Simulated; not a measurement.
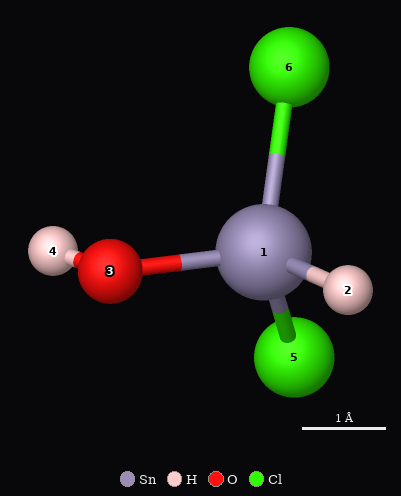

**Figure 1.** The starting structure (ball-and-stick view, seen at a tilt; atoms are numbered from 1 in the order of the input). Sticks mark near contacts.

**Run report: SnH₂Cl₂O, nudged elastic band**

The run: nudged elastic band of SnH₂Cl₂O. Method and program: RHF/def2-SVP.

One setting was made poor on purpose. It belongs to a series of runs on one base structure; here: band between the two ends. Figures and captions count atoms from 1; the log counts them from 0 in places.

## The input
```yaml
crystal:
  periodic: [false, false, false]
  atoms:
    - { symbol: Sn, position_ang: [0.185491, -0.08749, 0.486608] }
    - { symbol: H, position_ang: [-0.253677, 0.106187, 2.099207] }
    - { symbol: O, position_ang: [2.10567, -0.307425, 0.349392] }
    - { symbol: H, position_ang: [2.497877, -0.457837, -0.49829] }
    - { symbol: Cl, position_ang: [-0.43359, 1.74694, -0.815992] }
    - { symbol: Cl, position_ang: [-0.83197, -1.952475, -0.480725] }
basis:
  gaussian: { orbitals: def2-SVP }
hamiltonian:
  xc: hf
neb:
  order_check: false
  images: 9
  f_tol: 0.03
  max_iterations: 60
  spring: 50.0
  final_atoms:
    - { symbol: Sn, position_ang: [-0.7753735, 0.55242398, 0.72048837] }
    - { symbol: H, position_ang: [1.53117354, -1.16350553, 0.75053839] }
    - { symbol: O, position_ang: [1.5236689, -0.22173397, 0.88840907] }
    - { symbol: H, position_ang: [2.00868672, 0.16038705, 0.16380312] }
    - { symbol: Cl, position_ang: [0.08572047, 1.46533365, -1.36690419] }
    - { symbol: Cl, position_ang: [-1.10407513, -1.74500518, -0.01613476] }
  initial_path:
    images:
      - { positions_ang: [[0.185491, -0.08749, 0.486608], [-0.253677, 0.106187, 2.099207], [2.10567, -0.307425, 0.349392], [2.497877, -0.457837, -0.49829], [-0.43359, 1.74694, -0.815992], [-0.83197, -1.952475, -0.480725]] }
      - { positions_ang: [[0.1482437, -0.07147022, 0.38851655], [0.01316967, 0.08757863, 2.00068589], [2.09692955, -0.24190925, 0.40684794], [2.47636335, -0.55200062, -0.29336685], [-0.57776834, 1.78590454, -0.81722969], [-0.88713692, -1.96020307, -0.54525384]] }
      - { positions_ang: [[0.1109964, -0.05545045, 0.2904251], [0.28001634, 0.06897026, 1.90216477], [2.08818909, -0.17639351, 0.46430389], [2.45484969, -0.64616425, -0.08844369], [-0.72194669, 1.82486908, -0.81846739], [-0.94230385, -1.96793114, -0.60978267]] }
      - { positions_ang: [[0.07374911, -0.03943067, 0.19233364], [0.54686302, 0.0503619, 1.80364366], [2.07944864, -0.11087776, 0.52175983], [2.43333604, -0.74032787, 0.11647946], [-0.86612503, 1.86383361, -0.81970508], [-0.99747077, -1.97565921, -0.67431151]] }
      - { positions_ang: [[0.03650181, -0.02341089, 0.09424219], [0.81370969, 0.03175353, 1.70512254], [2.07070819, -0.04536202, 0.57921577], [2.41182239, -0.8344915, 0.32140262], [-1.01030338, 1.90279815, -0.82094277], [-1.05263769, -1.98338727, -0.73884035]] }
      - { positions_ang: [[-0.00074549, -0.00739112, -0.00384926], [1.08055636, 0.01314516, 1.60660143], [2.06196774, 0.02015373, 0.63667171], [2.39030873, -0.92865512, 0.52632577], [-1.15448172, 1.94176269, -0.82218047], [-1.10780462, -1.99111534, -0.80336919]] }
      - { positions_ang: [[-0.15567109, 0.1045719, 0.14101827], [1.1706798, -0.22218498, 1.43538882], [1.95430797, -0.02822381, 0.68701918], [2.31398433, -0.71084669, 0.45382124], [-0.90644128, 1.84647688, -0.93112521], [-1.10705872, -1.94189331, -0.6459223]] }
      - { positions_ang: [[-0.3105967, 0.21653492, 0.28588579], [1.26080323, -0.45751512, 1.26417621], [1.8466482, -0.07660135, 0.73736666], [2.23765993, -0.49303825, 0.38131671], [-0.65840084, 1.75119108, -1.04006996], [-1.10631282, -1.89267128, -0.48847542]] }
      - { positions_ang: [[-0.4655223, 0.32849794, 0.43075332], [1.35092667, -0.69284525, 1.09296361], [1.73898843, -0.12497889, 0.78771413], [2.16133553, -0.27522982, 0.30881218], [-0.41036041, 1.65590527, -1.1490147], [-1.10556693, -1.84344924, -0.33102853]] }
      - { positions_ang: [[-0.6204479, 0.44046096, 0.57562084], [1.44105011, -0.92817539, 0.921751], [1.63132866, -0.17335643, 0.8380616], [2.08501113, -0.05742138, 0.23630765], [-0.16231997, 1.56061946, -1.25795945], [-1.10482103, -1.79422721, -0.17358164]] }
      - { positions_ang: [[-0.7753735, 0.55242398, 0.72048837], [1.53117354, -1.16350553, 0.75053839], [1.5236689, -0.22173397, 0.88840907], [2.00868672, 0.16038705, 0.16380312], [0.08572047, 1.46533365, -1.36690419], [-1.10407513, -1.74500518, -0.01613476]] }
```

Machine: 1 thread of Arm Neoverse V2, 24 GiB of memory available, shared host.

Command:
```bash
dft run input.yaml --threads 1 --pin off --max-ram 2048MiB --backend cpu --events-out ev --progress --plain --runs-dir out
```

## The program's output
```
Engine: dft, aarch64-unknown-linux-gnu
Functional definition: HF
  exchange = exact_x
  correlation = 0
954 factors; integrals over basis functions are off by at most 3.2e-4 eV
mean field evaluation 1: about -32871.5518 eV, gradient 3.7e1 eV
mean field evaluation 2: about -32871.5585 eV, gradient 3.7e1 eV
mean field evaluation 4: about -32874.6233 eV, gradient 2.4e0 eV
mean field evaluation 8: about -32874.6460 eV, gradient 2.0e-4 eV
mean field -32874.64595403 eV, -1208.1209555751 hartree, gradient 1.4e-5 eV, S^2 0.000000; 0 other end points of the search recorded, 0 dependent functions left out
the calculation of the forces begins
reference -32874.64595403 eV, -1208.1209555751 hartree; 33, 33 occupied and 53, 53 virtual orbitals, 954 factors
960 factors; integrals over basis functions are off by at most 1.2e-3 eV
mean field evaluation 16: about -32875.6866 eV, gradient 7.8e-1 eV
mean field -32875.68969273 eV, -1208.1593122651 hartree, gradient 2.2e-5 eV, S^2 0.000000; 0 other end points of the search recorded, 0 dependent functions left out
[... from here on the field's lines of each further geometry are left out, up to the last ...]
NEB iter   1: max|band force component| = 3.846e1 eV/Å  barrier→ = 8.6515 eV  barrier← = 9.6953 eV  Δτ_max = 0.1985 Å  (331 SCF iters)
NEB iter   2: max|band force component| = 1.638e1 eV/Å  barrier→ = 2.6373 eV  barrier← = 3.6811 eV  Δτ_max = 0.1957 Å  (310 SCF iters)
NEB iter   3: max|band force component| = 8.051e0 eV/Å  barrier→ = 2.7244 eV  barrier← = 3.7681 eV  Δτ_max = 0.1980 Å  (287 SCF iters)
NEB iter   4: max|band force component| = 3.144e0 eV/Å  barrier→ = 2.5071 eV  barrier← = 3.5508 eV  Δτ_max = 0.1951 Å  (268 SCF iters)
NEB iter   5: max|band force component| = 1.130e0 eV/Å  barrier→ = 2.4577 eV  barrier← = 3.5015 eV  Δτ_max = 0.2000 Å  (269 SCF iters)
NEB iter   6: max|band force component| = 6.916e0 eV/Å  barrier→ = 2.5716 eV  barrier← = 3.6153 eV  Δτ_max = 0.1004 Å  (257 SCF iters)
NEB iter   7: max|band force component| = 7.164e-1 eV/Å  barrier→ = 2.6441 eV  barrier← = 3.6878 eV  Δτ_max = 0.2000 Å  (247 SCF iters)
NEB iter   8: max|band force component| = 8.288e-1 eV/Å  barrier→ = 2.8942 eV  barrier← = 3.9380 eV  Δτ_max = 0.0995 Å  (268 SCF iters)
NEB iter   9: max|band force component| = 5.715e-1 eV/Å  barrier→ = 2.8346 eV  barrier← = 3.8783 eV  Δτ_max = 0.1005 Å  (250 SCF iters)
NEB iter  10: max|band force component| = 3.108e-1 eV/Å  barrier→ = 2.8104 eV  barrier← = 3.8541 eV  CI = image 4  Δτ_max = 0.0781 Å  (244 SCF iters)
NEB iter  11: max|band force component| = 2.390e-1 eV/Å  barrier→ = 2.8018 eV  barrier← = 3.8455 eV  CI = image 4  Δτ_max = 0.0498 Å  (249 SCF iters)
NEB iter  12: max|band force component| = 1.546e-1 eV/Å  barrier→ = 2.7951 eV  barrier← = 3.8388 eV  CI = image 4  Δτ_max = 0.0653 Å  (229 SCF iters)
NEB iter  13: max|band force component| = 1.072e-1 eV/Å  barrier→ = 2.7866 eV  barrier← = 3.8304 eV  CI = image 4  Δτ_max = 0.0474 Å  (249 SCF iters)
NEB iter  14: max|band force component| = 5.262e-2 eV/Å  barrier→ = 2.7837 eV  barrier← = 3.8274 eV  CI = image 4  Δτ_max = 0.0331 Å  (235 SCF iters)
NEB iter  15: max|band force component| = 2.614e-2 eV/Å  barrier→ = 2.7825 eV  barrier← = 3.8262 eV  CI = image 4  Δτ_max = 0.0275 Å  (507 SCF iters)
NEB iter  16: max|band force component| = 1.545e-1 eV/Å  barrier→ = 2.7819 eV  barrier← = 3.8257 eV  CI = image 4  Δτ_max = 0.0402 Å  (30 SCF iters)
NEB iter  17: max|band force component| = 1.693e-1 eV/Å  barrier→ = 2.7819 eV  barrier← = 3.8257 eV  CI = image 4  Δτ_max = 0.0160 Å  (251 SCF iters)
NEB iter  18: max|band force component| = 5.576e-2 eV/Å  barrier→ = 2.7818 eV  barrier← = 3.8256 eV  CI = image 4  Δτ_max = 0.0129 Å  (249 SCF iters)
the calculation of the forces begins
reference -32875.65637401 eV, -1208.1580878245 hartree; 33, 33 occupied and 53, 53 virtual orbitals, 959 factors
954 factors; integrals over basis functions are off by at most 1.1e-3 eV
mean field -32871.86412534 eV, -1208.0187252565 hartree, gradient 4.4e-5 eV, S^2 0.000000; 1 other end points of the search recorded, 0 dependent functions left out
the calculation of the forces begins
reference -32871.86412534 eV, -1208.0187252565 hartree; 33, 33 occupied and 53, 53 virtual orbitals, 954 factors
NEB iter  19: max|band force component| = 2.999e-2 eV/Å  barrier→ = 2.7818 eV  barrier← = 3.8256 eV  CI = image 4  Δτ_max = 0.0000 Å  (562 SCF iters)
```

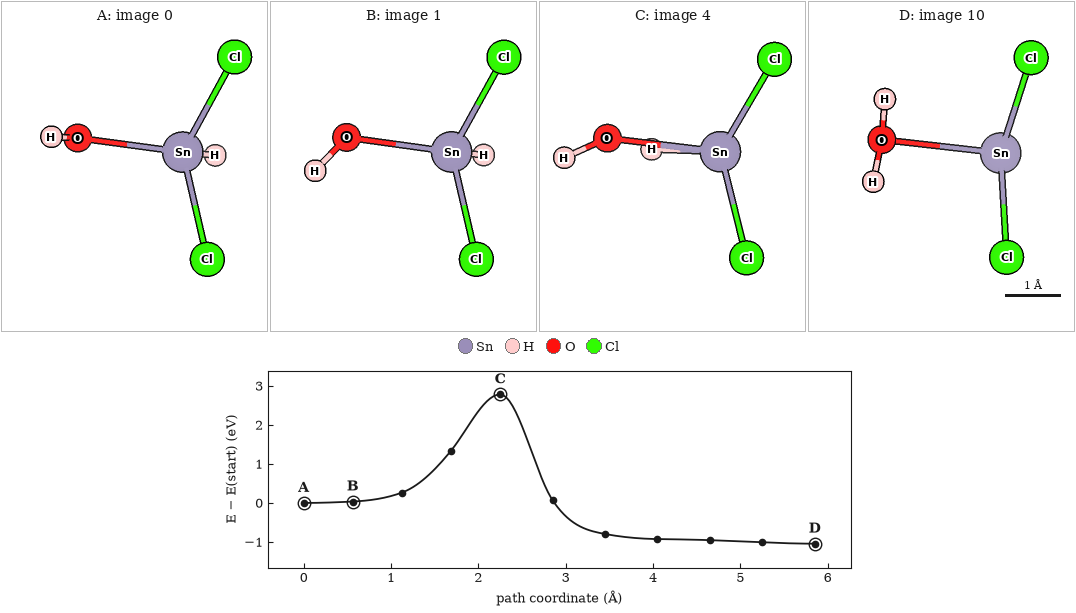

**Figure 2.** Images of the last band (counted from 0; ball-and-stick, seen at a tilt) above the energy along the path; the line is a cubic interpolation that uses the forces. The highest image is number 4, 2.782 eV above the start and 3.826 eV above the end (the climbing image); the end lies 1.044 eV below the start. The path is 5.85 Å long. The band converged in 19 iterations.

```
Total energy: -32871.86412534 eV, -1208.0187252565 hartree
Atom 0 at    -0.231625     0.014200     0.415960 Å, force     0.000289    -0.000148     0.000836 eV/Å
Atom 1 at     0.969996    -0.102984     1.731468 Å, force    -0.000381     0.000125     0.000689 eV/Å
Atom 2 at     1.840997    -0.125440     0.537096 Å, force     0.000476    -0.000333    -0.001056 eV/Å
Atom 3 at     2.561847    -0.645779     0.196864 Å, force    -0.000560     0.000340     0.000136 eV/Å
Atom 4 at    -0.842836     1.780636    -1.002237 Å, force     0.000077    -0.000551    -0.000258 eV/Å
Atom 5 at    -1.028578    -1.872734    -0.738951 Å, force     0.000099     0.000567    -0.000347 eV/Å
Dipole moment:     0.226375    -0.146854     0.495380 e Å
this run last wrote the band of iteration 19 to [file]; this run last wrote the band within `neb.f_tol` of iteration 15 to [file]
```

## The last band as extended XYZ (Å, eV, eV/Å)
```
6
Properties=species:S:1:pos:R:3:forces:R:3 image=0 energy=-32874.64595
Sn    0.1855   -0.0875    0.4866    0.0013  -0.0074  -0.0062
H    -0.2537    0.1062    2.0992   -0.0003   0.0017  -0.0020
O     2.1057   -0.3074    0.3494    0.0064  -0.0070  -0.0017
H     2.4979   -0.4578   -0.4983   -0.0043   0.0047   0.0061
Cl   -0.4336    1.7469   -0.8160   -0.0043   0.0041  -0.0002
Cl   -0.8320   -1.9525   -0.4807    0.0011   0.0039   0.0041
6
Properties=species:S:1:pos:R:3:forces:R:3 image=1 energy=-32874.60968
Sn    0.1902   -0.0203    0.4362    0.0195   0.0019   0.0161
H    -0.1693    0.0897    2.0771   -0.0870   0.0260   0.0092
O     2.1135   -0.0935    0.2015    0.0127  -0.0205   0.0218
H     2.5097   -0.8116   -0.2684   -0.0218   0.0013  -0.0910
Cl   -0.6259    1.8039   -0.7595    0.0275   0.0092   0.0175
Cl   -0.7483   -1.9202   -0.5467    0.0491  -0.0179   0.0264
6
Properties=species:S:1:pos:R:3:forces:R:3 image=2 energy=-32874.38013
Sn    0.1335   -0.0322    0.3639    0.2581  -0.0356  -0.0001
H     0.1483   -0.0032    2.0422   -0.7238   0.0838   0.1938
O     2.0553   -0.0274    0.1385    0.2425   0.1370  -0.4543
H     2.5918   -0.7991    0.0717   -0.0083  -0.1693  -0.1167
Cl   -0.7317    1.7671   -0.8340    0.0835   0.0067   0.2124
Cl   -0.9274   -1.8572   -0.6422    0.1479  -0.0228   0.1649
6
Properties=species:S:1:pos:R:3:forces:R:3 image=3 energy=-32873.30562
Sn   -0.0138   -0.0195    0.3644    1.0942  -0.1984  -0.2177
H     0.5656   -0.0388    1.9376   -1.9618   0.3145   1.0279
O     1.9408   -0.0915    0.3765    0.5576   0.2033  -0.8874
H     2.5918   -0.7080    0.1053    0.1594  -0.2552  -0.6029
Cl   -0.7986    1.7557   -0.9456    0.0927  -0.1496   0.4034
Cl   -1.0161   -1.8500   -0.6981    0.0579   0.0854   0.2768
6
Properties=species:S:1:pos:R:3:forces:R:3 image=4 energy=-32871.86413
Sn   -0.2316    0.0142    0.4160    0.0003  -0.0001   0.0008
H     0.9700   -0.1030    1.7315   -0.0004   0.0001   0.0007
O     1.8410   -0.1254    0.5371    0.0005  -0.0003  -0.0011
H     2.5618   -0.6458    0.1969   -0.0006   0.0003   0.0001
Cl   -0.8428    1.7806   -1.0022    0.0001  -0.0006  -0.0003
Cl   -1.0286   -1.8727   -0.7390    0.0001   0.0006  -0.0003
6
Properties=species:S:1:pos:R:3:forces:R:3 image=5 energy=-32874.57770
Sn   -0.5293    0.0368    0.4834   -1.8794   0.2276   0.4186
H     1.3833   -0.1962    1.5510    2.6192  -0.4824  -1.1420
O     1.7629   -0.0767    0.6474   -0.4892   0.2391   0.6949
H     2.4897   -0.6202    0.3316   -0.4928  -0.0005   0.8989
Cl   -0.8530    1.8123   -1.0509    0.0927   0.2039  -0.4927
Cl   -0.9838   -1.9082   -0.8224    0.1495  -0.1877  -0.3777
6
Properties=species:S:1:pos:R:3:forces:R:3 image=6 energy=-32875.44139
Sn   -0.8131    0.1278    0.5527   -0.2373   0.0366   0.0498
H     1.7973   -0.2302    1.6318    0.3168  -0.0416   0.0708
O     1.6510   -0.1095    0.7045   -0.0906  -0.0123   0.0624
H     2.2877   -0.6407    0.2391   -0.1542   0.0316  -0.0681
Cl   -0.7180    1.7754   -1.1946    0.0709  -0.0289  -0.0735
Cl   -0.9350   -1.8748   -0.7934    0.0943   0.0145  -0.0415
6
Properties=species:S:1:pos:R:3:forces:R:3 image=7 energy=-32875.57125
Sn   -0.8953    0.2630    0.5941   -0.0106   0.0051   0.0031
H     1.9765   -0.3763    1.5846    0.0114  -0.0063  -0.0031
O     1.5328   -0.1225    0.7864   -0.0065  -0.0032   0.0081
H     1.8778   -0.6613    0.0828   -0.0322   0.0099  -0.0149
Cl   -0.4244    1.7557   -1.2372    0.0148  -0.0046  -0.0003
Cl   -0.7975   -1.8108   -0.6705    0.0231  -0.0008   0.0071
6
Properties=species:S:1:pos:R:3:forces:R:3 image=8 energy=-32875.59921
Sn   -0.8745    0.3714    0.6421   -0.0046   0.0002   0.0034
H     1.8774   -0.7474    1.4478   -0.0172  -0.0391  -0.0126
O     1.5248   -0.1229    0.8273   -0.0011   0.0062   0.0073
H     1.8838   -0.3431   -0.0256    0.0054   0.0581  -0.0119
Cl   -0.1708    1.6694   -1.2719    0.0224  -0.0178  -0.0046
Cl   -0.9709   -1.7795   -0.4795   -0.0049  -0.0076   0.0184
6
Properties=species:S:1:pos:R:3:forces:R:3 image=9 energy=-32875.65637
Sn   -0.8309    0.4665    0.6919   -0.0014   0.0018   0.0007
H     1.7442   -1.0380    1.1438   -0.0229  -0.0355  -0.0392
O     1.5262   -0.1582    0.8618   -0.0028   0.0018   0.0102
H     1.9114   -0.0382   -0.0006    0.0072   0.0584   0.0113
Cl    0.0095    1.5704   -1.3040    0.0215  -0.0184  -0.0063
Cl   -1.0907   -1.7546   -0.2527   -0.0015  -0.0082   0.0233
6
Properties=species:S:1:pos:R:3:forces:R:3 image=10 energy=-32875.68969
Sn   -0.7754    0.5524    0.7205   -0.0021   0.0020   0.0017
H     1.5312   -1.1635    0.7505   -0.0014   0.0013  -0.0017
O     1.5237   -0.2217    0.8884    0.0014  -0.0028  -0.0018
H     2.0087    0.1604    0.1638    0.0018   0.0008   0.0033
Cl    0.0857    1.4653   -1.3669    0.0035   0.0099  -0.0062
Cl   -1.1041   -1.7450   -0.0161   -0.0032  -0.0113   0.0046
```

## Summary

| quantity | value |
| --- | --- |
| outcome | converged |
| highest image above the start | 2.782 eV |
| highest image above the end | 3.826 eV |
| wall time | 4.8 min |
| peak memory | 0.19 GiB |

A deliberately poor setting: spring. Whether the highest image is a saddle point, and of what order, was not checked.
